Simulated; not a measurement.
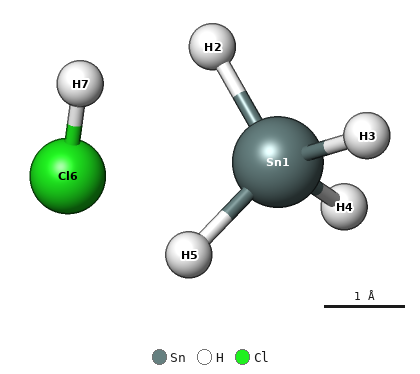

Figure 1. The structure as given in the input (ball-and-stick view, seen at a tilt; atoms are numbered from 1 in the order of the input). Sticks mark near contacts. Bond lengths as drawn: Cl–H 1.29 Å and H–Sn 1.71 to 1.72 Å.

Nudged elastic band of SnH5Cl

- system: SnH5Cl
- method: RKS B3LYP-D4/def2-SVP

One setting was made poor on purpose. It belongs to a series of runs on one base structure; here: band between the two ends. Figures and captions count atoms from 1; the log counts them from 0 in places.

## The input
```yaml
crystal:
  periodic: [false, false, false]
  atoms:
    - { symbol: Sn, position_ang: [0.311538, 0.0, -0.14717] }
    - { symbol: H, position_ang: [0.308569, 0.0, 1.575436] }
    - { symbol: H, position_ang: [1.944476, 0.0, -0.683684] }
    - { symbol: H, position_ang: [-0.479541, 1.407277, -0.720665] }
    - { symbol: H, position_ang: [-0.479541, -1.407277, -0.720665] }
    - { symbol: Cl, position_ang: [-3.113654, 0.0, 1.598973] }
    - { symbol: H, position_ang: [-2.097547, 0.0, 2.395676] }
basis:
  gaussian: { orbitals: def2-SVP }
hamiltonian:
  xc: b3lyp
  dispersion: d4
neb:
  order_check: false
  images: 7
  f_tol: 0.03
  max_iterations: 60
  spring: 0.1
  final_atoms:
    - { symbol: Sn, position_ang: [-0.40492676, 0.0, -0.77932733] }
    - { symbol: H, position_ang: [-0.13125379, 0.0, 3.57419729] }
    - { symbol: H, position_ang: [0.96071014, 0.0, 0.25413975] }
    - { symbol: H, position_ang: [-0.51566948, 1.424903, -1.72415197] }
    - { symbol: H, position_ang: [-0.51566948, -1.424903, -1.72415197] }
    - { symbol: Cl, position_ang: [-2.31256526, 0.0, 0.64513987] }
    - { symbol: H, position_ang: [-0.68632537, 0.0, 3.05205537] }
  initial_path:
    images:
      - { positions_ang: [[0.311538, 0.0, -0.14717], [0.308569, 0.0, 1.575436], [1.944476, 0.0, -0.683684], [-0.479541, 1.407277, -0.720665], [-0.479541, -1.407277, -0.720665], [-3.113654, 0.0, 1.598973], [-2.097547, 0.0, 2.395676]] }
      - { positions_ang: [[0.23601912, 0.0, -0.10773771], [0.22318026, 0.0, 1.70660901], [1.87377995, 0.0, -0.64661206], [-0.55918092, 1.41040775, -0.68684015], [-0.55918092, -1.41040775, -0.68684015], [-2.98000604, 0.0, 1.40239249], [-1.84031145, 0.0, 2.31692958]] }
      - { positions_ang: [[0.16050025, 0.0, -0.06830543], [0.13779151, 0.0, 1.83778202], [1.80308391, 0.0, -0.60954012], [-0.63882084, 1.4135385, -0.6530153], [-0.63882084, -1.4135385, -0.6530153], [-2.84635808, 0.0, 1.20581198], [-1.58307591, 0.0, 2.23818316]] }
      - { positions_ang: [[0.08498137, 0.0, -0.02887314], [0.05240277, 0.0, 1.96895502], [1.73238786, 0.0, -0.57246818], [-0.71846077, 1.41666925, -0.61919046], [-0.71846077, -1.41666925, -0.61919046], [-2.71271012, 0.0, 1.00923147], [-1.32584036, 0.0, 2.15943674]] }
      - { positions_ang: [[0.0094625, 0.0, 0.01055915], [-0.03298597, 0.0, 2.10012803], [1.66169181, 0.0, -0.53539624], [-0.79810069, 1.4198, -0.58536561], [-0.79810069, -1.4198, -0.58536561], [-2.57906215, 0.0, 0.81265095], [-1.06860481, 0.0, 2.08069032]] }
      - { positions_ang: [[-0.09413482, 0.0, -0.18691247], [-0.05755293, 0.0, 2.46864535], [1.4864464, 0.0, -0.33801224], [-0.72749289, 1.42107575, -0.8700622], [-0.72749289, -1.42107575, -0.8700622], [-2.51243793, 0.0, 0.77077318], [-0.97303495, 0.0, 2.32353158]] }
      - { positions_ang: [[-0.19773213, 0.0, -0.38438409], [-0.08211988, 0.0, 2.83716266], [1.31120098, 0.0, -0.14062825], [-0.65688508, 1.4223515, -1.15475879], [-0.65688508, -1.4223515, -1.15475879], [-2.44581371, 0.0, 0.72889541], [-0.87746509, 0.0, 2.56637285]] }
      - { positions_ang: [[-0.30132944, 0.0, -0.58185571], [-0.10668684, 0.0, 3.20567997], [1.13595556, 0.0, 0.05675575], [-0.58627728, 1.42362725, -1.43945538], [-0.58627728, -1.42362725, -1.43945538], [-2.37918948, 0.0, 0.68701764], [-0.78189523, 0.0, 2.80921411]] }
      - { positions_ang: [[-0.40492676, 0.0, -0.77932733], [-0.13125379, 0.0, 3.57419729], [0.96071014, 0.0, 0.25413975], [-0.51566948, 1.424903, -1.72415197], [-0.51566948, -1.424903, -1.72415197], [-2.31256526, 0.0, 0.64513987], [-0.68632537, 0.0, 3.05205537]] }
```

Machine: 1 thread of Arm Neoverse V2, 24 GiB of memory available, shared host.

Launch command:
```bash
dft run input.yaml --threads 1 --pin off --max-ram 2048MiB --backend cpu --events-out ev --progress --plain --runs-dir out
```

## What the program printed
```
Engine: dft, aarch64-unknown-linux-gnu
Functional definition: B3LYP
  parameter a0 = 0.2
  parameter ax = 0.72
  parameter ac = 0.81
  exchange = (1 - a0 - ax)*slater_x + ax*b88_x + a0*exact_x
  correlation = (1 - ac)*vwn_rpa_c + ac*lyp_c
818 factors; integrals over basis functions are off by at most 3.8e-4 eV
mean field evaluation 1: about -18432.7095 eV, gradient 1.2e1 eV
mean field evaluation 2: about -18433.0126 eV, gradient 7.9e0 eV
mean field evaluation 4: about -18433.1622 eV, gradient 1.8e-1 eV
mean field evaluation 8: about -18433.1600 eV, gradient 1.2e-3 eV
mean field -18433.15996300 eV, -677.4061341958 hartree, gradient 3.2e-5 eV, S^2 0.000000; 0 other end points of the search recorded, 0 dependent functions left out
the calculation of the forces begins
reference -18433.16022569 eV, -677.4061438493 hartree; 22, 22 occupied and 47, 47 virtual orbitals, 818 factors
821 factors; integrals over basis functions are off by at most 3.4e-4 eV
mean field evaluation 16: about -18433.7779 eV, gradient 2.3e0 eV
mean field -18433.79352182 eV, -677.4294170527 hartree, gradient 4.5e-5 eV, S^2 0.000000; 0 other end points of the search recorded, 0 dependent functions left out
[... from here on the field's lines of each further geometry are left out, up to the last ...]
NEB iter   1: max|band force component| = 4.697e0 eV/Å  barrier→ = 2.3979 eV  barrier← = 3.0448 eV  Δτ_max = 0.2000 Å  (217 SCF iters)
NEB iter   2: max|band force component| = 1.518e0 eV/Å  barrier→ = 1.8279 eV  barrier← = 2.4748 eV  Δτ_max = 0.2000 Å  (181 SCF iters)
NEB iter   3: max|band force component| = 8.429e-1 eV/Å  barrier→ = 1.3759 eV  barrier← = 2.0228 eV  Δτ_max = 0.2000 Å  (176 SCF iters)
NEB iter   4: max|band force component| = 4.330e0 eV/Å  barrier→ = 1.2857 eV  barrier← = 1.9327 eV  Δτ_max = 0.0997 Å  (177 SCF iters)
NEB iter   5: max|band force component| = 8.675e-1 eV/Å  barrier→ = 1.2517 eV  barrier← = 1.8986 eV  Δτ_max = 0.1905 Å  (177 SCF iters)
NEB iter   6: max|band force component| = 1.154e0 eV/Å  barrier→ = 1.0476 eV  barrier← = 1.6946 eV  Δτ_max = 0.0995 Å  (178 SCF iters)
NEB iter   7: max|band force component| = 1.539e0 eV/Å  barrier→ = 1.2047 eV  barrier← = 1.8516 eV  Δτ_max = 0.0505 Å  (178 SCF iters)
NEB iter   8: max|band force component| = 7.151e-1 eV/Å  barrier→ = 1.2619 eV  barrier← = 1.9089 eV  CI = image 3  Δτ_max = 0.1017 Å  (172 SCF iters)
NEB iter   9: max|band force component| = 4.993e-1 eV/Å  barrier→ = 1.2901 eV  barrier← = 1.9370 eV  CI = image 3  Δτ_max = 0.0426 Å  (169 SCF iters)
NEB iter  10: max|band force component| = 3.649e-1 eV/Å  barrier→ = 1.2738 eV  barrier← = 1.9208 eV  CI = image 3  Δτ_max = 0.1007 Å  (165 SCF iters)
NEB iter  11: max|band force component| = 6.041e-1 eV/Å  barrier→ = 1.2679 eV  barrier← = 1.9149 eV  CI = image 3  Δτ_max = 0.0499 Å  (162 SCF iters)
NEB iter  12: max|band force component| = 7.908e-2 eV/Å  barrier→ = 1.2664 eV  barrier← = 1.9134 eV  CI = image 3  Δτ_max = 0.0465 Å  (153 SCF iters)
NEB iter  13: max|band force component| = 5.350e-2 eV/Å  barrier→ = 1.2657 eV  barrier← = 1.9126 eV  CI = image 3  Δτ_max = 0.0281 Å  (137 SCF iters)
NEB iter  14: max|band force component| = 6.477e-2 eV/Å  barrier→ = 1.2656 eV  barrier← = 1.9126 eV  CI = image 3  Δτ_max = 0.0051 Å  (132 SCF iters)
NEB iter  15: max|band force component| = 3.794e-2 eV/Å  barrier→ = 1.2656 eV  barrier← = 1.9126 eV  CI = image 3  Δτ_max = 0.0012 Å  (124 SCF iters)
the calculation of the forces begins
reference -18433.77147395 eV, -677.4286068086 hartree; 22, 22 occupied and 47, 47 virtual orbitals, 821 factors
820 factors; integrals over basis functions are off by at most 4.7e-4 eV
mean field -18431.85348776 eV, -677.3581221161 hartree, gradient 2.6e-5 eV, S^2 0.000000; 1 other end points of the search recorded, 0 dependent functions left out
the calculation of the forces begins
reference -18431.85373082 eV, -677.3581310484 hartree; 22, 22 occupied and 47, 47 virtual orbitals, 820 factors
NEB iter  16: max|band force component| = 5.626e-3 eV/Å  barrier→ = 1.2656 eV  barrier← = 1.9126 eV  CI = image 3  Δτ_max = 0.0000 Å  (280 SCF iters)
```

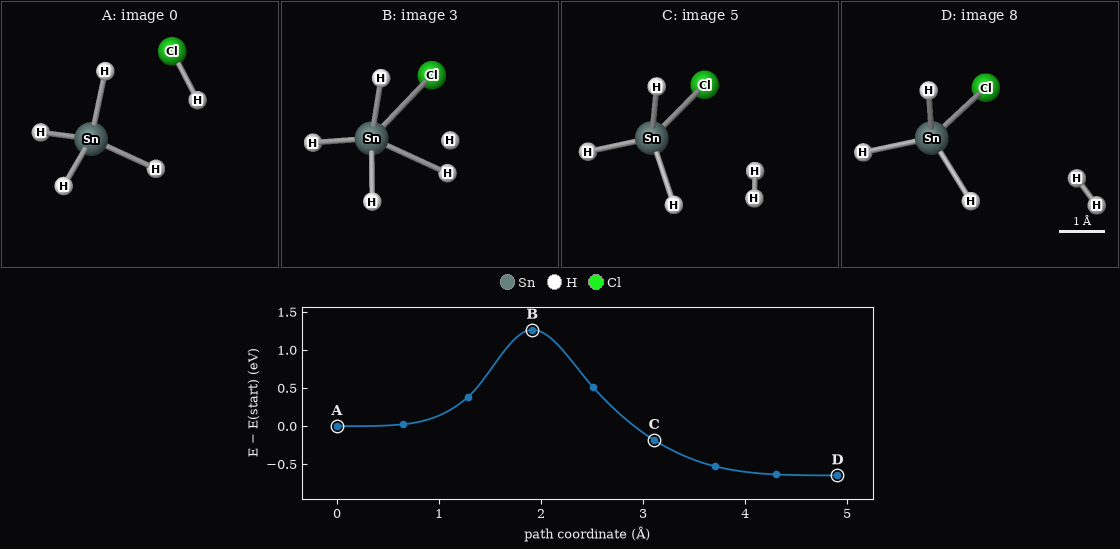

Figure 2. Images of the last band (counted from 0; ball-and-stick, seen at a tilt) above the energy along the path; the line is a cubic interpolation that uses the forces. The highest image is number 3, 1.266 eV above the start and 1.913 eV above the end (the climbing image); the end lies 0.647 eV below the start. The path is 4.91 Å long. The band converged in 16 iterations.

```
Total energy: -18432.05238355 eV, -677.3654314015 hartree
Atom 0 at    -0.182099     0.000000    -0.140409 Å, force     0.001111     0.000000     0.000964 eV/Å
Atom 1 at    -0.046483    -0.000000     1.870635 Å, force     0.000213    -0.000000    -0.000032 eV/Å
Atom 2 at     1.551096     0.000000    -0.038432 Å, force    -0.000797     0.000000    -0.000039 eV/Å
Atom 3 at    -0.684911     1.483722    -0.813883 Å, force    -0.000264     0.000901    -0.000457 eV/Å
Atom 4 at    -0.684911    -1.483722    -0.813883 Å, force    -0.000264    -0.000901    -0.000457 eV/Å
Atom 5 at    -2.578242    -0.000000     1.334953 Å, force    -0.000597    -0.000000    -0.000421 eV/Å
Atom 6 at    -0.980151    -0.000000     1.898920 Å, force     0.000598    -0.000000     0.000443 eV/Å
Dipole moment:     0.611667    -0.000000    -0.349684 e Å
this run last wrote the band of iteration 16 to [file]
```

## The last band as extended XYZ (Å, eV, eV/Å)
```
7
Properties=species:S:1:pos:R:3:forces:R:3 image=0 energy=-18433.31779
Sn    0.3115    0.0000   -0.1472   -0.0070   0.0000   0.0061
H     0.3086    0.0000    1.5754    0.0009   0.0000  -0.0158
H     1.9445    0.0000   -0.6837    0.0063   0.0000   0.0010
H    -0.4795    1.4073   -0.7207    0.0015   0.0057   0.0030
H    -0.4795   -1.4073   -0.7207    0.0015  -0.0057   0.0030
Cl   -3.1137    0.0000    1.5990    0.0133   0.0000   0.0126
H    -2.0975    0.0000    2.3957   -0.0164   0.0000  -0.0101
7
Properties=species:S:1:pos:R:3:forces:R:3 image=1 energy=-18433.29415
Sn    0.2155    0.0000   -0.1176    0.0413   0.0000  -0.0010
H     0.0861    0.0000    1.6069    0.0176   0.0000  -0.0230
H     1.8925    0.0000   -0.4724    0.0356   0.0000  -0.0608
H    -0.5394    1.4092   -0.7319    0.0253  -0.0054   0.0056
H    -0.5394   -1.4092   -0.7319    0.0253   0.0054   0.0056
Cl   -2.9900    0.0000    1.7170   -0.0727   0.0000   0.0411
H    -1.7310    0.0000    2.0277   -0.0725   0.0000   0.0324
7
Properties=species:S:1:pos:R:3:forces:R:3 image=2 energy=-18432.93815
Sn    0.0363    0.0000   -0.0961    0.4266   0.0000   0.0866
H     0.0122    0.0000    1.6795    0.1179   0.0000  -0.3765
H     1.7331    0.0000   -0.2196    0.3543   0.0000  -0.3592
H    -0.6508    1.4293   -0.7554    0.0649  -0.1080   0.1154
H    -0.6508   -1.4293   -0.7554    0.0649   0.1080   0.1154
Cl   -2.6882    0.0000    1.5455   -0.2122   0.0000   0.4175
H    -1.3973    0.0000    1.8995   -0.8164   0.0000   0.0008
7
Properties=species:S:1:pos:R:3:forces:R:3 image=3 energy=-18432.05214
Sn   -0.1821    0.0000   -0.1404    0.0011   0.0000   0.0010
H    -0.0465    0.0000    1.8706    0.0002   0.0000   0.0000
H     1.5511    0.0000   -0.0384   -0.0008   0.0000   0.0000
H    -0.6849    1.4837   -0.8139   -0.0003   0.0009  -0.0005
H    -0.6849   -1.4837   -0.8139   -0.0003  -0.0009  -0.0005
Cl   -2.5782    0.0000    1.3350   -0.0006   0.0000  -0.0004
H    -0.9802    0.0000    1.8989    0.0006   0.0000   0.0004
7
Properties=species:S:1:pos:R:3:forces:R:3 image=4 energy=-18432.80837
Sn   -0.3728    0.0000   -0.2293   -0.4969   0.0000  -0.2316
H     0.0480    0.0000    2.1002    0.2486   0.0000   0.5951
H     1.3590    0.0000    0.0924   -0.5002   0.0000   0.3351
H    -0.6897    1.5116   -0.9383   -0.0155   0.0724  -0.3230
H    -0.6897   -1.5116   -0.9383   -0.0155  -0.0724  -0.3230
Cl   -2.5304    0.0000    1.1020    0.1264   0.0000  -0.6006
H    -0.7300    0.0000    2.1094    0.6531   0.0000   0.5478
7
Properties=species:S:1:pos:R:3:forces:R:3 image=5 energy=-18433.50013
Sn   -0.4405    0.0000   -0.3628   -0.1298   0.0000  -0.1956
H     0.1018    0.0000    2.3767    0.1576   0.0000   0.3630
H     1.1576    0.0000    0.3029   -0.3012   0.0000   0.2026
H    -0.6409    1.4981   -1.1517   -0.0018  -0.0191  -0.2932
H    -0.6409   -1.4981   -1.1517   -0.0018   0.0191  -0.2932
Cl   -2.4839    0.0000    0.9289    0.0951   0.0000  -0.1426
H    -0.6588    0.0000    2.3556    0.1818   0.0000   0.3591
7
Properties=species:S:1:pos:R:3:forces:R:3 image=6 energy=-18433.84526
Sn   -0.4526    0.0000   -0.5022   -0.0256   0.0000  -0.0822
H     0.1075    0.0000    2.7131    0.0462   0.0000   0.1804
H     0.9716    0.0000    0.4537   -0.1098   0.0000   0.0495
H    -0.5692    1.4577   -1.3872    0.0051  -0.0233  -0.1332
H    -0.5692   -1.4577   -1.3872    0.0051   0.0233  -0.1332
Cl   -2.4489    0.0000    0.8075    0.0295   0.0000  -0.0259
H    -0.6449    0.0000    2.6002    0.0494   0.0000   0.1445
7
Properties=species:S:1:pos:R:3:forces:R:3 image=7 energy=-18433.95217
Sn   -0.4448    0.0000   -0.6438   -0.0021   0.0000  -0.0153
H     0.0514    0.0000    3.1567    0.0013   0.0000   0.0451
H     0.8796    0.0000    0.4409   -0.0098   0.0000  -0.0061
H    -0.5163    1.4295   -1.5843   -0.0003  -0.0030  -0.0208
H    -0.5163   -1.4295   -1.5843   -0.0003   0.0030  -0.0208
Cl   -2.4229    0.0000    0.6827    0.0036   0.0000  -0.0070
H    -0.6364    0.0000    2.8300    0.0077   0.0000   0.0248
7
Properties=species:S:1:pos:R:3:forces:R:3 image=8 energy=-18433.96475
Sn   -0.4049    0.0000   -0.7793   -0.0001   0.0000   0.0000
H    -0.1313    0.0000    3.5742   -0.0066   0.0000  -0.0036
H     0.9607    0.0000    0.2541    0.0001   0.0000  -0.0005
H    -0.5157    1.4249   -1.7242   -0.0002  -0.0003  -0.0001
H    -0.5157   -1.4249   -1.7242   -0.0002   0.0003  -0.0001
Cl   -2.3126    0.0000    0.6451    0.0004   0.0000  -0.0004
H    -0.6863    0.0000    3.0521    0.0067   0.0000   0.0046
```

## Results in brief

| quantity | value |
| --- | --- |
| outcome | converged |
| highest image above the start | 1.266 eV |
| highest image above the end | 1.913 eV |
| wall time | 4.3 min |
| peak memory | 0.14 GiB |

A deliberately poor setting: spring. Whether the highest image is a saddle point, and of what order, was not checked.
